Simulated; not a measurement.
# Run report: C$_{2}$H$_{4}$F$_{2}$Ge, geometry relaxation

C$_{2}$H$_{4}$F$_{2}$Ge, computed with RHF/def2-SVP.

Figures and captions count atoms from 1; the log counts them from 0 in places.

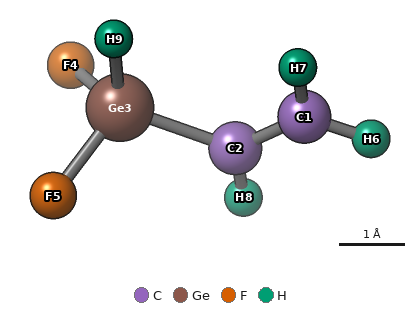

*The input geometry (ball-and-stick view, seen at a tilt; atoms are numbered from 1 in the order of the input). Sticks mark near contacts.*

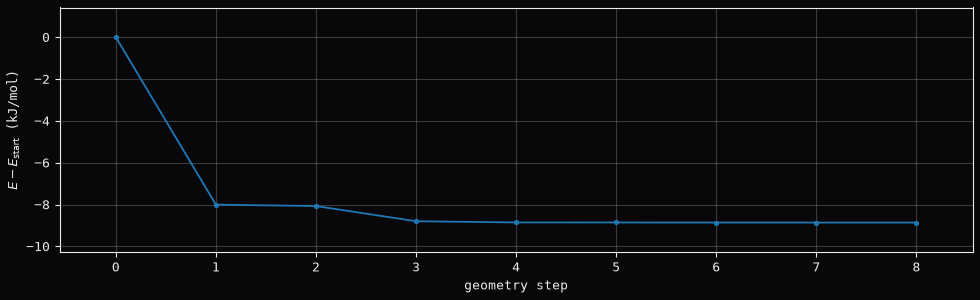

*Progress of the relaxation, step by step (the first geometry is step 0 here and step 1 in the log).*

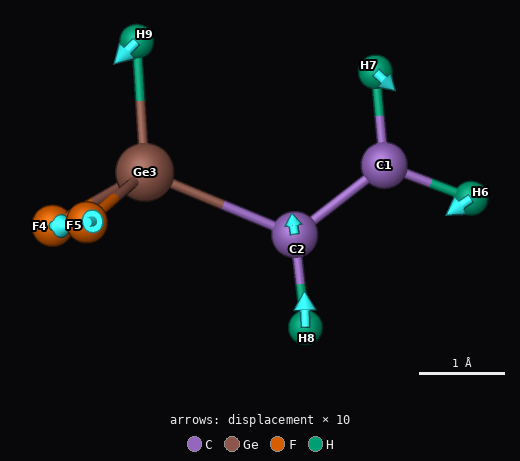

*The starting structure with the displacements as teal arrows, magnified 10 times (ball-and-stick view, seen at a tilt). The two geometries are laid on each other by the best rigid fit.*

The energy falls by 8.86 kJ/mol in 8 geometry steps. Largest force component: 1.1 eV/Å at the start, 0.00026 eV/Å at the end. H8 moves most after the best rigid fit: 0.045 Å. By element the largest moves are H 0.045 Å, F 0.041 Å, C 0.027 Å, Ge 0.003 Å. Among the contacts that change: Ge3–F4 1.753 → 1.716 Å, Ge3–H9 1.547 → 1.518 Å, C1–H7 1.105 → 1.085 Å, C1–C2 1.346 → 1.326 Å. (Atoms are counted from 1 in the order of the input.)

The input and output of the run follow.

**The input**
```yaml
crystal:
  periodic: [false, false, false]
  atoms:
    - { symbol: C, position_ang: [-1.227978, 1.021312, -0.145282] }
    - { symbol: C, position_ang: [-0.201724, 0.339209, -0.686098] }
    - { symbol: Ge, position_ang: [0.88701, -0.813723, 0.415974] }
    - { symbol: F, position_ang: [0.877421, -2.442346, -0.231409] }
    - { symbol: F, position_ang: [2.569558, -0.337754, 0.297408] }
    - { symbol: H, position_ang: [-1.867482, 1.690153, -0.746866] }
    - { symbol: H, position_ang: [-1.481486, 0.949772, 0.927675] }
    - { symbol: H, position_ang: [0.033023, 0.426849, -1.760463] }
    - { symbol: H, position_ang: [0.500158, -0.879772, 1.911862] }
basis:
  gaussian: { orbitals: def2-SVP }
hamiltonian:
  xc: hf
output:
  forces: true
relax:
  f_tol: 0.003
  max_steps: 120
```

Command:
```bash
dft run input.yaml --threads 1 --pin off --max-ram 2560MiB --backend cpu --events-out ev --progress --plain --runs-dir out
```

**What the program printed**
```
The last accepted step is kept in [file] (removed where the run ends without a failure and the disk answers)
Engine: dft, aarch64-unknown-linux-gnu
Functional definition: HF
  exchange = exact_x
  correlation = 0
1163 factors; integrals over basis functions are off by at most 3.7e-4 eV
mean field evaluation 1: about -63994.3517 eV, gradient 4.0e1 eV
mean field evaluation 2: about -63994.4234 eV, gradient 4.0e1 eV
mean field evaluation 4: about -63997.8273 eV, gradient 3.1e0 eV
mean field evaluation 8: about -63997.8669 eV, gradient 1.9e-4 eV
mean field -63997.86691780 eV, -2351.8782299170 hartree, gradient 2.6e-5 eV, S^2 0.000000; 0 other end points of the search recorded, 0 dependent functions left out
the calculation of the forces begins
reference -63997.86691780 eV, -2351.8782299170 hartree; 33, 33 occupied and 75, 75 virtual orbitals, 1163 factors
relax step   1: F+E_penalty+E_count = -63997.86691780 eV  Δ(F+E_penalty+E_count) = +0.000e0 eV  max|allowed force component| = 1.116e0 eV/Å  Δτ_max = 0.0000 Å  (34 SCF iters, accepted)
these checks for a lower state are left out or cut short: starts, cluster_reference, orbital_swaps, neighbouring_geometries, increment
1163 factors; integrals over basis functions are off by at most 3.4e-4 eV
mean field evaluation 16: about -63997.9499 eV, gradient 4.7e-3 eV
mean field -63997.94989462 eV, -2351.8812792587 hartree, gradient 5.0e-5 eV, S^2 0.000000; 0 other end points of the search recorded, 0 dependent functions left out
the calculation of the forces begins
reference -63997.94989462 eV, -2351.8812792587 hartree; 33, 33 occupied and 75, 75 virtual orbitals, 1163 factors
relax step   2: F+E_penalty+E_count = -63997.94989462 eV  Δ(F+E_penalty+E_count) = -8.298e-2 eV  max|allowed force component| = 4.755e-1 eV/Å  Δτ_max = 0.0327 Å  (35 SCF iters, accepted)
these checks for a lower state are left out or cut short: starts, cluster_reference, orbital_swaps, neighbouring_geometries, increment
1163 factors; integrals over basis functions are off by at most 3.6e-4 eV
mean field -63997.95060788 eV, -2351.8813054707 hartree, gradient 4.8e-5 eV, S^2 0.000000; 0 other end points of the search recorded, 0 dependent functions left out
the calculation of the forces begins
reference -63997.95060788 eV, -2351.8813054707 hartree; 33, 33 occupied and 75, 75 virtual orbitals, 1163 factors
relax step   3: F+E_penalty+E_count = -63997.95060788 eV  Δ(F+E_penalty+E_count) = -7.133e-4 eV  max|allowed force component| = 4.016e-1 eV/Å  Δτ_max = 0.0294 Å  (35 SCF iters, accepted)
these checks for a lower state are left out or cut short: starts, cluster_reference, orbital_swaps, neighbouring_geometries, increment
1163 factors; integrals over basis functions are off by at most 3.6e-4 eV
mean field evaluation 32: about -63997.9581 eV, gradient 4.8e-5 eV
mean field -63997.95812682 eV, -2351.8815817864 hartree, gradient 4.8e-5 eV, S^2 0.000000; 0 other end points of the search recorded, 0 dependent functions left out
the calculation of the forces begins
reference -63997.95812682 eV, -2351.8815817864 hartree; 33, 33 occupied and 75, 75 virtual orbitals, 1163 factors
relax step   4: F+E_penalty+E_count = -63997.95812682 eV  Δ(F+E_penalty+E_count) = -7.519e-3 eV  max|allowed force component| = 1.084e-1 eV/Å  Δτ_max = 0.0281 Å  (36 SCF iters, accepted)
these checks for a lower state are left out or cut short: starts, cluster_reference, orbital_swaps, neighbouring_geometries, increment
1163 factors; integrals over basis functions are off by at most 3.6e-4 eV
mean field -63997.95872502 eV, -2351.8816037702 hartree, gradient 2.7e-5 eV, S^2 0.000000; 0 other end points of the search recorded, 0 dependent functions left out
the calculation of the forces begins
reference -63997.95872502 eV, -2351.8816037702 hartree; 33, 33 occupied and 75, 75 virtual orbitals, 1163 factors
relax step   5: F+E_penalty+E_count = -63997.95872502 eV  Δ(F+E_penalty+E_count) = -5.982e-4 eV  max|allowed force component| = 1.894e-2 eV/Å  Δτ_max = 0.0057 Å  (26 SCF iters, accepted)
these checks for a lower state are left out or cut short: starts, cluster_reference, orbital_swaps, neighbouring_geometries, increment
1163 factors; integrals over basis functions are off by at most 3.6e-4 eV
mean field -63997.95873736 eV, -2351.8816042236 hartree, gradient 1.9e-5 eV, S^2 0.000000; 0 other end points of the search recorded, 0 dependent functions left out
the calculation of the forces begins
reference -63997.95873736 eV, -2351.8816042236 hartree; 33, 33 occupied and 75, 75 virtual orbitals, 1163 factors
relax step   6: F+E_penalty+E_count = -63997.95873736 eV  Δ(F+E_penalty+E_count) = -1.234e-5 eV  max|allowed force component| = 2.652e-2 eV/Å  Δτ_max = 0.0041 Å  (26 SCF iters, accepted)
these checks for a lower state are left out or cut short: starts, cluster_reference, orbital_swaps, neighbouring_geometries, increment
1163 factors; integrals over basis functions are off by at most 3.6e-4 eV
mean field -63997.95877270 eV, -2351.8816055223 hartree, gradient 1.2e-5 eV, S^2 0.000000; 0 other end points of the search recorded, 0 dependent functions left out
the calculation of the forces begins
reference -63997.95877270 eV, -2351.8816055223 hartree; 33, 33 occupied and 75, 75 virtual orbitals, 1163 factors
relax step   7: F+E_penalty+E_count = -63997.95877270 eV  Δ(F+E_penalty+E_count) = -3.534e-5 eV  max|allowed force component| = 6.995e-3 eV/Å  Δτ_max = 0.0028 Å  (27 SCF iters, accepted)
these checks for a lower state are left out or cut short: starts, cluster_reference, orbital_swaps, neighbouring_geometries, increment
1163 factors; integrals over basis functions are off by at most 3.6e-4 eV
mean field -63997.95877855 eV, -2351.8816057371 hartree, gradient 5.8e-5 eV, S^2 0.000000; 0 other end points of the search recorded, 0 dependent functions left out
the calculation of the forces begins
reference -63997.95877855 eV, -2351.8816057371 hartree; 33, 33 occupied and 75, 75 virtual orbitals, 1163 factors
relax step   8: F+E_penalty+E_count = -63997.95877855 eV  Δ(F+E_penalty+E_count) = -5.845e-6 eV  max|allowed force component| = 3.331e-3 eV/Å  Δτ_max = 0.0010 Å  (22 SCF iters, accepted)
these checks for a lower state are left out or cut short: starts, cluster_reference, orbital_swaps, neighbouring_geometries, increment
1163 factors; integrals over basis functions are off by at most 3.6e-4 eV
mean field -63997.95877904 eV, -2351.8816057551 hartree, gradient 3.7e-5 eV, S^2 0.000000; 0 other end points of the search recorded, 0 dependent functions left out
the calculation of the forces begins
reference -63997.95877904 eV, -2351.8816057551 hartree; 33, 33 occupied and 75, 75 virtual orbitals, 1163 factors
relax step   9: F+E_penalty+E_count = -63997.95877904 eV  Δ(F+E_penalty+E_count) = -4.906e-7 eV  max|allowed force component| = 2.600e-4 eV/Å  Δτ_max = 0.0004 Å  (22 SCF iters, accepted)
1163 factors; integrals over basis functions are off by at most 3.6e-4 eV
mean field evaluation 64: about -63997.9222 eV, gradient 3.2e0 eV
mean field -63997.95877904 eV, -2351.8816057551 hartree, gradient 3.7e-5 eV, S^2 0.000000; 1 other end points of the search recorded, 0 dependent functions left out
the calculation of the forces begins
reference -63997.95877904 eV, -2351.8816057551 hartree; 33, 33 occupied and 75, 75 virtual orbitals, 1163 factors
Total energy: -63997.95877904 eV, -2351.8816057551 hartree
Atom 0 at    -1.222249     1.019991    -0.149265 Å, force     0.000020     0.000094    -0.000260 eV/Å
Atom 1 at    -0.207299     0.336149    -0.660318 Å, force    -0.000245     0.000097     0.000229 eV/Å
Atom 2 at     0.884969    -0.813437     0.418810 Å, force     0.000216    -0.000240     0.000243 eV/Å
Atom 3 at     0.884738    -2.401920    -0.229857 Å, force     0.000063    -0.000045    -0.000141 eV/Å
Atom 4 at     2.531757    -0.349299     0.289583 Å, force     0.000071     0.000042    -0.000078 eV/Å
Atom 5 at    -1.839191     1.669616    -0.760207 Å, force     0.000002     0.000014     0.000038 eV/Å
Atom 6 at    -1.490078     0.968042     0.901074 Å, force     0.000086    -0.000041     0.000016 eV/Å
Atom 7 at     0.018535     0.423688    -1.718196 Å, force    -0.000047    -0.000003    -0.000112 eV/Å
Atom 8 at     0.527318    -0.899130     1.891177 Å, force    -0.000165     0.000082     0.000064 eV/Å
Dipole moment:    -0.644845     0.480803     0.144427 e Å
```

**Trajectory as extended XYZ (Å, eV, eV/Å), 9 frames, from step=1 to step=9**
```
9
Properties=species:S:1:pos:R:3:forces:R:3 step=1 energy=-63997.86692
C    -1.2280    1.0213   -0.1453    0.4188  -0.2385  -0.2939
C    -0.2017    0.3392   -0.6861   -0.6097   0.4431   0.1546
Ge    0.8870   -0.8137    0.4160    0.6938  -0.5226  -0.1575
F     0.8774   -2.4423   -0.2314    0.0602   1.0885   0.4446
F     2.5696   -0.3378    0.2974   -1.1159  -0.3715   0.0788
H    -1.8675    1.6902   -0.7469    0.4154  -0.4409   0.3791
H    -1.4815    0.9498    0.9277    0.1605   0.0489  -0.7069
H     0.0330    0.4268   -1.7605   -0.2103   0.0024   0.6541
H     0.5002   -0.8798    1.9119    0.1871  -0.0095  -0.5529
9
Properties=species:S:1:pos:R:3:forces:R:3 step=2 energy=-63997.94989
C    -1.2182    1.0210   -0.1483   -0.0778  -0.0312  -0.0381
C    -0.2058    0.3413   -0.6739   -0.0044   0.0257   0.0235
Ge    0.8778   -0.8071    0.4176    0.4755  -0.3126  -0.2417
F     0.8797   -2.4147   -0.2219   -0.0082   0.4350   0.1524
F     2.5420   -0.3495    0.2987   -0.4438  -0.1128   0.0162
H    -1.8512    1.6697   -0.7503    0.1023  -0.0593   0.0839
H    -1.4776    0.9529    0.9071    0.0298   0.0401  -0.1374
H     0.0213    0.4305   -1.7346   -0.0467  -0.0012   0.1259
H     0.5204   -0.8904    1.8884   -0.0267   0.0162   0.0153
9
Properties=species:S:1:pos:R:3:forces:R:3 step=3 energy=-63997.95061
C    -1.2348    0.9985   -0.1535    0.2314   0.4016   0.0830
C    -0.2103    0.3308   -0.6649   -0.0541  -0.1188   0.0034
Ge    0.8822   -0.8122    0.4186    0.0189  -0.0237  -0.0584
F     0.8896   -2.4010   -0.2286    0.0022  -0.0181   0.0082
F     2.5278   -0.3436    0.2910    0.0035   0.0066   0.0061
H    -1.8262    1.6851   -0.7500   -0.1005  -0.1428  -0.0363
H    -1.4781    0.9680    0.9034   -0.0989  -0.1133  -0.0129
H     0.0188    0.4213   -1.7206    0.0033   0.0168  -0.0427
H     0.5196   -0.8932    1.8874   -0.0058  -0.0082   0.0496
9
Properties=species:S:1:pos:R:3:forces:R:3 step=4 energy=-63997.95813
C    -1.2179    1.0203   -0.1481   -0.1084  -0.0034  -0.0168
C    -0.2047    0.3371   -0.6614    0.0179  -0.0106   0.0330
Ge    0.8847   -0.8120    0.4187   -0.0491   0.0386  -0.0081
F     0.8818   -2.3989   -0.2276   -0.0014  -0.0800  -0.0230
F     2.5301   -0.3521    0.2867    0.0774   0.0216   0.0044
H    -1.8398    1.6687   -0.7567    0.0318  -0.0048   0.0133
H    -1.4904    0.9584    0.9005    0.0214   0.0259   0.0101
H     0.0211    0.4238   -1.7177    0.0117   0.0208  -0.0558
H     0.5236   -0.8917    1.8885   -0.0012  -0.0080   0.0429
9
Properties=species:S:1:pos:R:3:forces:R:3 step=5 energy=-63997.95872
C    -1.2213    1.0185   -0.1491   -0.0189   0.0167  -0.0018
C    -0.2062    0.3368   -0.6628   -0.0022  -0.0047   0.0157
Ge    0.8843   -0.8126    0.4179    0.0099  -0.0045  -0.0083
F     0.8839   -2.4025   -0.2274   -0.0023   0.0019   0.0008
F     2.5318   -0.3509    0.2896   -0.0006   0.0011   0.0010
H    -1.8407    1.6699   -0.7566    0.0157  -0.0145   0.0060
H    -1.4876    0.9632    0.9019    0.0030   0.0009  -0.0123
H     0.0204    0.4255   -1.7201   -0.0042   0.0060  -0.0092
H     0.5240   -0.8942    1.8895   -0.0004  -0.0027   0.0081
9
Properties=species:S:1:pos:R:3:forces:R:3 step=6 energy=-63997.95874
C    -1.2216    1.0190   -0.1488    0.0077  -0.0057  -0.0022
C    -0.2064    0.3359   -0.6609   -0.0265   0.0244  -0.0110
Ge    0.8850   -0.8132    0.4182    0.0096  -0.0090   0.0054
F     0.8845   -2.4025   -0.2285   -0.0002   0.0006   0.0001
F     2.5322   -0.3503    0.2898   -0.0008   0.0000   0.0002
H    -1.8383    1.6688   -0.7598   -0.0023   0.0004   0.0051
H    -1.4894    0.9661    0.9015   -0.0008   0.0014  -0.0021
H     0.0169    0.4265   -1.7191    0.0119  -0.0111   0.0054
H     0.5256   -0.8967    1.8904    0.0015  -0.0010  -0.0010
9
Properties=species:S:1:pos:R:3:forces:R:3 step=7 energy=-63997.95877
C    -1.2222    1.0197   -0.1492   -0.0002   0.0017  -0.0051
C    -0.2072    0.3366   -0.6609    0.0070  -0.0069   0.0060
Ge    0.8848   -0.8133    0.4188   -0.0021   0.0026  -0.0008
F     0.8845   -2.4020   -0.2293   -0.0011  -0.0015  -0.0007
F     2.5318   -0.3499    0.2894    0.0016   0.0013   0.0004
H    -1.8394    1.6693   -0.7599   -0.0029   0.0031  -0.0003
H    -1.4899    0.9673    0.9011   -0.0002  -0.0010   0.0008
H     0.0189    0.4246   -1.7188   -0.0021  -0.0007   0.0052
H     0.5273   -0.8987    1.8915    0.0000   0.0014  -0.0056
9
Properties=species:S:1:pos:R:3:forces:R:3 step=8 energy=-63997.95878
C    -1.2223    1.0199   -0.1493   -0.0004   0.0003   0.0004
C    -0.2072    0.3363   -0.6602    0.0007  -0.0001  -0.0024
Ge    0.8850   -0.8134    0.4187    0.0006  -0.0013   0.0033
F     0.8844   -2.4020   -0.2296    0.0003   0.0001  -0.0008
F     2.5319   -0.3495    0.2894    0.0001   0.0000  -0.0008
H    -1.8392    1.6696   -0.7602   -0.0002   0.0001   0.0001
H    -1.4903    0.9678    0.9010    0.0000   0.0001  -0.0002
H     0.0188    0.4240   -1.7181   -0.0007   0.0004   0.0002
H     0.5275   -0.8989    1.8911   -0.0004   0.0002   0.0002
9
Properties=species:S:1:pos:R:3:forces:R:3 step=9 energy=-63997.95878
C    -1.2222    1.0200   -0.1493    0.0000   0.0001  -0.0003
C    -0.2073    0.3361   -0.6603   -0.0002   0.0001   0.0002
Ge    0.8850   -0.8134    0.4188    0.0002  -0.0002   0.0002
F     0.8847   -2.4019   -0.2299    0.0001   0.0000  -0.0001
F     2.5318   -0.3493    0.2896    0.0001   0.0000  -0.0001
H    -1.8392    1.6696   -0.7602    0.0000   0.0000   0.0000
H    -1.4901    0.9680    0.9011    0.0001   0.0000   0.0000
H     0.0185    0.4237   -1.7182    0.0000   0.0000  -0.0001
H     0.5273   -0.8991    1.8912   -0.0002   0.0001   0.0001
```

**Key numbers**

```tsv
quantity	value
outcome	converged
total energy	−63997.9588 eV
mean-field energy	−63997.9588 eV
largest force (length of the vector) at the end	under 0.001 eV/Å
hardware	1 thread of Arm Neoverse V2, 112 GiB of memory available, shared host
wall time	30 s
peak memory	0.24 GiB
```
